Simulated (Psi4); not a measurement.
**Single-point calculation, with input and output: GaNH$_{4}$**

System: GaNH$_{4}$ (GaH2(NH2)), SMILES [H][Ga]([H])[NH2].
Method: QCISD(T)/jun-cc-pV(D+d)Z, RHF (Psi4 1.11).

The geometry comes from this level: GFN2-xTB.

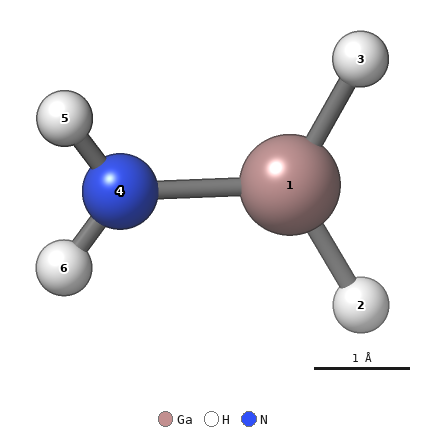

Fig. 1: The structure as given in the input (ball-and-stick view, seen at a tilt; atoms are numbered from 1 in the order of the input). Sticks mark near contacts. Bond lengths as drawn: Ga–H 1.55 Å, Ga–N 1.80 Å and H–N 1.01 Å.

## The input (gah4n.py)
```python
import psi4

psi4.set_memory('1600 MB')
psi4.set_num_threads(1)
psi4.core.set_output_file('output.dat', False)

geom = psi4.geometry("""
Ga     0.424050     0.733460     0.007650
H      1.890040     0.754090     0.501460
H     -0.291350     2.018260    -0.474150
N     -0.478200    -0.825800    -0.001250
H     -1.435720    -0.951110    -0.308080
H     -0.108820    -1.728900     0.274370
""")

options = {'basis': 'jun-cc-pV(D+d)Z', 'scf_type': 'pk', 'freeze_core': True}
psi4.set_options(options)

e = psi4.energy("qcisd(t)")
print(f'qcisd(t) energy: {e:.10f} Eh')
```

Run on 1 thread of Intel Xeon @ 2.50GHz (Skylake/Cascade Lake), 64 GiB of memory available, shared host.

Command:
```bash
python gah4n.py
```

## What the program printed
```
=> Loading Basis Set <=

    Name: JUN-CC-PV(D+D)Z
    Role: ORBITAL
    Keyword: BASIS

         ---------------------------------------------------------
                                   SCF
                              RHF Reference
                        1 Threads,   1525 MiB Core
         ---------------------------------------------------------

  ==> Geometry <==

    Molecular point group: c1
    Full point group: C1

    Geometry (in Angstrom), charge = 0, multiplicity = 1:

       Center              X                  Y                   Z               Mass
    ------------   -----------------  -----------------  -----------------  -----------------
         GA           0.164319011264     0.284017742345     0.001861970818    68.925573500000
         H            1.630309011264     0.304647742345     0.495671970818     1.007825032230
         H           -0.551080988736     1.568817742345    -0.479938029182     1.007825032230
         N           -0.737930988736    -1.275242257655    -0.007038029182    14.003074004430
         H           -1.695450988736    -1.400552257655    -0.313868029182     1.007825032230
         H           -0.368550988736    -2.178342257655     0.268581970818     1.007825032230

  Running in c1 symmetry.

  Rotational constants: A =      3.34074  B =      0.34560  C =      0.31321 [cm^-1]
  Rotational constants: A = 100152.93031  B =  10360.90765  C =   9389.66401 [MHz]
  Nuclear repulsion =  108.906552615978484

  Charge       = 0
  Multiplicity = 1
  Electrons    = 42
  Nalpha       = 21
  Nbeta        = 21

  ==> Algorithm <==

  SCF Algorithm Type is PK.
  DIIS enabled.
  MOM disabled.
  Fractional occupation disabled.
  Guess Type is SAD.
  Energy threshold   = 1.00e-08
  Density threshold  = 1.00e-08
  Integral threshold = 1.00e-12

  ==> Primary Basis <==

  Basis Set: JUN-CC-PV(D+D)Z
    Blend: JUN-CC-PV(D+D)Z
    Number of shells: 33
    Number of basis functions: 69
    Number of Cartesian functions: 72
    Spherical Harmonics?: true
    Max angular momentum: 2

  ==> Integral Setup <==

  Using in-core PK algorithm.
   Calculation information:
      Number of atoms:                   6
      Number of AO shells:              33
      Number of primitives:            136
      Number of atomic orbitals:        72
      Number of basis functions:        69

      Integral cutoff                 1.00e-12
      Number of threads:                 1

  Performing in-core PK
  Using 5834640 doubles for integral storage.
  We computed 157592 shell quartets total.
  Whereas there are 157641 unique shell quartets.

  ==> DiskJK: Disk-Based J/K Matrices <==

    J tasked:                  Yes
    K tasked:                  Yes
    wK tasked:                  No
    Memory [MiB]:             1144
    Schwarz Cutoff:          1E-12

  Minimum eigenvalue in the overlap matrix is 2.5208840449E-03.
  Reciprocal condition number of the overlap matrix is 4.4240572448E-04.
    Using symmetric orthogonalization.

  ==> Pre-Iterations <==

  SCF Guess: Superposition of Atomic Densities via on-the-fly atomic UHF (no occupation information).

   -------------------------
    Irrep   Nso     Nmo
   -------------------------
     A         69      69
   -------------------------
    Total      69      69
   -------------------------

  ==> Iterations <==

                        Total Energy        Delta E     RMS |[F,P]|

   @RHF iter SAD: -1975.21781590774822   -1.97522e+03   0.00000e+00
   @RHF iter   1: -1979.31935402129875   -4.10154e+00   1.53465e-02 ADIIS/DIIS
   @RHF iter   2: -1979.94680125794753   -6.27447e-01   5.35428e-03 ADIIS/DIIS
   @RHF iter   3: -1979.99978810892344   -5.29869e-02   5.42889e-04 ADIIS/DIIS
   @RHF iter   4: -1980.00124807722341   -1.45997e-03   1.96354e-04 ADIIS/DIIS
   @RHF iter   5: -1980.00136713870643   -1.19061e-04   5.92230e-05 DIIS
   @RHF iter   6: -1980.00138756275192   -2.04240e-05   1.70018e-05 DIIS
   @RHF iter   7: -1980.00138984167552   -2.27892e-06   3.70027e-06 DIIS
   @RHF iter   8: -1980.00138998840976   -1.46734e-07   9.82502e-07 DIIS
   @RHF iter   9: -1980.00138999710202   -8.69227e-09   1.68874e-07 DIIS
   @RHF iter  10: -1980.00138999730984   -2.07820e-10   2.64072e-08 DIIS
   @RHF iter  11: -1980.00138999731303   -3.18323e-12   2.65585e-09 DIIS
  Energy and wave function converged.

  ==> Post-Iterations <==

    Orbital Energies [Eh]
    ---------------------

    Doubly Occupied:

       1A   -378.865063     2A    -48.211641     3A    -42.542042
       4A    -42.539169     5A    -42.538827     6A    -15.542796
       7A     -6.413482     8A     -4.508432     9A     -4.503234
      10A     -4.502690    11A     -1.221352    12A     -1.209428
      13A     -1.208872    14A     -1.206785    15A     -1.205318
      16A     -1.094113    17A     -0.631825    18A     -0.621518
      19A     -0.486747    20A     -0.422753    21A     -0.394886

    Virtual:

      22A      0.030770    23A      0.035132    24A      0.042815
      25A      0.054468    26A      0.093382    27A      0.146004
      28A      0.157131    29A      0.179884    30A      0.198068
      31A      0.201359    32A      0.240089    33A      0.261377
      34A      0.341572    35A      0.348977    36A      0.435530
      37A      0.452635    38A      0.465820    39A      0.469674
      40A      0.557743    41A      0.569789    42A      0.599780
      43A      0.609261    44A      0.780872    45A      0.955147
      46A      0.998883    47A      1.011543    48A      1.104536
      49A      1.173396    50A      1.188285    51A      1.212344
      52A      1.412718    53A      1.565196    54A      1.654538
      55A      1.738022    56A      1.749422    57A      1.756216
      58A      1.876063    59A      2.030240    60A      2.035378
      61A      2.117644    62A      2.198057    63A      2.353443
      64A      2.361588    65A      2.459380    66A      2.559224
      67A      2.775641    68A      3.126347    69A      3.350787

    Final Occupation by Irrep:
              A
    DOCC [    21 ]
    NA   [    21 ]
    NB   [    21 ]

  @RHF Final Energy: -1980.00138999731303

   => Energetics <=

    Nuclear Repulsion Energy =            108.9065526159784838
    One-Electron Energy =               -2978.0739413091905590
    Two-Electron Energy =                 889.1659986958991340
    Total Energy =                      -1980.0013899973130265

Computation Completed

Properties will be evaluated at   0.000000,   0.000000,   0.000000 [a0]

Properties computed using the SCF density matrix

 Multipole Moments:

 ------------------------------------------------------------------------------------
     Multipole            Electronic (a.u.)      Nuclear  (a.u.)        Total (a.u.)
 ------------------------------------------------------------------------------------

 L = 1.  Multiply by 2.5417464519 to convert [e a0] to [Debye]
 Dipole X            :          1.8411930           -1.9963096           -0.1551165
 Dipole Y            :          3.1729396           -3.4536159           -0.2806763
 Dipole Z            :          0.0220273           -0.0398680           -0.0178407
 Magnitude           :                                                    0.3211831

 ------------------------------------------------------------------------------------

	total time  =         10 seconds =       0.17 minutes
 MINTS: Wrapper to libmints.

   Calculation information:
      Number of threads:                 1
      Number of atoms:                   6
      Number of AO shells:              33
      Number of SO shells:              33
      Number of primitives:            136
      Number of atomic orbitals:        72
      Number of basis functions:        69

      Number of irreps:                  1
      Integral cutoff                 1.00e-12
      Number of functions per irrep: [  69 ]

 OEINTS: Overlap, kinetic, potential, dipole, and quadrupole integrals
         stored in file 35.

      Computing two-electron integrals...done
      Computed 2789769 non-zero two-electron integrals.
        Stored in file 33.

        ==> Transform all two-electron integrals <==

	Presorting SO-basis two-electron integrals.
	Sorting File: SO Ints (nn|nn) nbuckets = 1
	Constructing frozen core operators
	Starting first half-transformation.
	Sorting half-transformed integrals.
	First half integral transformation complete.
	Starting second half-transformation.
	Two-electron integral transformation complete.

	total time  =          1 seconds =       0.02 minutes

        **********************************************************
        *                                                        *
        *                   CCSD Integral Sort                   *
        *                                                        *
        **********************************************************

        CC integral sort will use                     63.31 mb

        Number of (ab|cd) temporary files:                2
        Number of (ab|ci) temporary files:                3
        Starting temporary file number:                 270

        Initial sort........done.

        Sort (IJ|KL)........done.
        Sort (IJ|KA) 1/2....done.
        Sort (IJ|KA) 2/2....done.
        Sort (IA|JB)........done.
        Sort (IJ|AB)........done.
        Sort (IA|BC) 1/3....done.
        Sort (IA|BC) 2/3....done.
        Sort (IA|BC) 3/3....done.
        Sort (AB|CD) 1/2....done.
        Sort (AB|CD) 2/2....done.

	total time  =          0 seconds =       0.00 minutes

        *****************************************************
        *                                                   *
        *                       QCISD                       *
        *                                                   *
        *****************************************************

  ==> Input parameters <==

        Freeze core orbitals?                 yes
        Use frozen natural orbitals?           no
        r_convergence:                  1.000e-07
        e_convergence:                  1.000e-06
        Number of DIIS vectors:                 8
        Number of frozen core orbitals:        10
        Number of active occupied orbitals:    11
        Number of active virtual orbitals:     48
        Number of frozen virtual orbitals:      0

  ==> Memory <==

        available memory =                           1525.88 mb
        minimum memory requirements for QCISD =         6.43 mb
        (T) algorithm:                                  4.80 mb (low-memory)
        memory requirements for QCISD(T) =              4.80 mb

  ==> Define tiling <==

        v(ab,cd) diagrams will be evaluated in   1 blocks.
        v(ab,ci) diagrams will be evaluated in   1 blocks over ov2.
        v(ab,ci) diagrams will be evaluated in   1 blocks over ov.

  Allocate cpu memory (    16.98 mb).....done.
  Initialize cpu memory..................done.

  ==> MP4(SDQ) <==

        1st-order doubles amplitudes...............done.
        MP2 energy.................................done.
        MP3 energy.................................done.
        2nd-order singles and doubles amplitudes...done.
        MP4(SD)....................................done.
        MP4(Q).....................................done.

  Begin singles and doubles quadratic ci iterations

   Iter  DIIS          Energy       d(Energy)          |d(T)|     time
      0   0 1   -0.2969545079   -0.2969545079    0.0189991687        0
      1   1 1   -0.2983051024   -0.0013505945    0.0099123142        0
      2   2 1   -0.2996467291   -0.0013416268    0.0051502686        0
      3   3 1   -0.2999445277   -0.0002977986    0.0027578506        0
      4   4 1   -0.2998043993    0.0001401284    0.0009385539        0
      5   5 1   -0.2998114612   -0.0000070618    0.0002802408        0
      6   6 1   -0.2998200381   -0.0000085770    0.0000919916        1
      7   7 1   -0.2998189731    0.0000010651    0.0000204849        0
      8   8 1   -0.2998186225    0.0000003505    0.0000082097        0
      9   8 2   -0.2998187647   -0.0000001422    0.0000020266        0
     10   8 3   -0.2998187468    0.0000000179    0.0000007284        0
     11   8 4   -0.2998187846   -0.0000000379    0.0000003031        0
     12   8 5   -0.2998187816    0.0000000030    0.0000000620        0

  QCISD iterations converged!

        T1 diagnostic:                         0.012747396166
        D1 diagnostic:                         0.048674566463

        OS MP2 correlation energy:            -0.210794058386
        SS MP2 correlation energy:            -0.061860152847
        MP2 correlation energy:               -0.272654211233
      * MP2 total energy:                  -1980.274044208546

        OS MP2.5 correlation energy:          -0.221904970665
        SS MP2.5 correlation energy:          -0.059970562827
        MP2.5 correlation energy:             -0.281875533492
      * MP2.5 total energy:                -1980.283265530805

        OS MP3 correlation energy:            -0.233015882943
        SS MP3 correlation energy:            -0.058080972807
        MP3 correlation energy:               -0.291096855750
      * MP3 total energy:                  -1980.292486853063

        OS MP4(SDQ) correlation energy:       -0.240398467849
        SS MP4(SDQ) correlation energy:       -0.055128268002
        MP4(SDQ) correlation energy:          -0.298238765701
      * MP4(SDQ) total energy:             -1980.299628763014

        OS QCISD correlation energy:          -0.242673232045
        SS QCISD correlation energy:          -0.057145549547
        QCISD correlation energy:             -0.299818781592
      * QCISD total energy:                -1980.301208778905

  Total time for QCISD iterations:       1.23 s (user)
                                         0.59 s (system)
                                            1 s (total)

  Time per iteration:                    0.09 s (user)
                                         0.05 s (system)
                                         0.08 s (total)

	total time  =          2 seconds =       0.03 minutes

        ==> Resort (ov|vv) integrals for low-memory (T) computation <==

        *******************************************************
        *                                                     *
        *                     QCISD(T)                        *
        *                                                     *
        *******************************************************

        Using low-memory algorithm.

        num_threads:                      1
        available memory:        1525.88 mb
        memory requirements:        4.80 mb

        Number of abc combinations: 19600

        Computing (T) correction...

        % complete  total time
              10.0         1 s
              20.0         1 s
              30.0         1 s
              40.0         1 s
              50.0         1 s
              60.0         2 s
              70.0         2 s
              80.0         2 s
              90.0         2 s

        (T) energy                             -0.007875496759

        QCISD(T) correlation energy            -0.307694278351
      * QCISD(T) total energy               -1980.309084275664

	total time  =          2 seconds =       0.03 minutes
```

## Standard output
```
qcisd(t) energy: -1980.3090842757 Eh
```

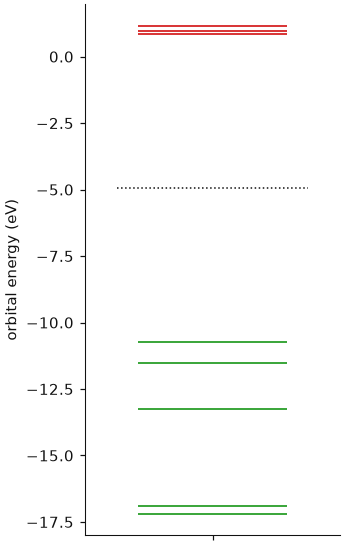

Fig. 2: Orbital energies near the frontier (SCF reference); the dotted line parts filled from empty levels, and levels within 0.02 eV of each other stand side by side. Highest filled −10.75 eV, lowest empty 0.84 eV, 11.59 eV apart.

## Summary

| quantity | value |
| --- | --- |
| outcome | converged |
| total energy | −1980.309084 hartree |
| SCF energy | −1980.001390 hartree |
| MP2 energy | −1980.274044 hartree |
| correlation energy | −0.307694 hartree |
| basis functions | 69 |
| T1 diagnostic | 0.013 |
| HOMO of the SCF reference | −10.75 eV |
| LUMO of the SCF reference | 0.84 eV |
| wall time | 23 s |
| peak memory | 0.42 GiB |
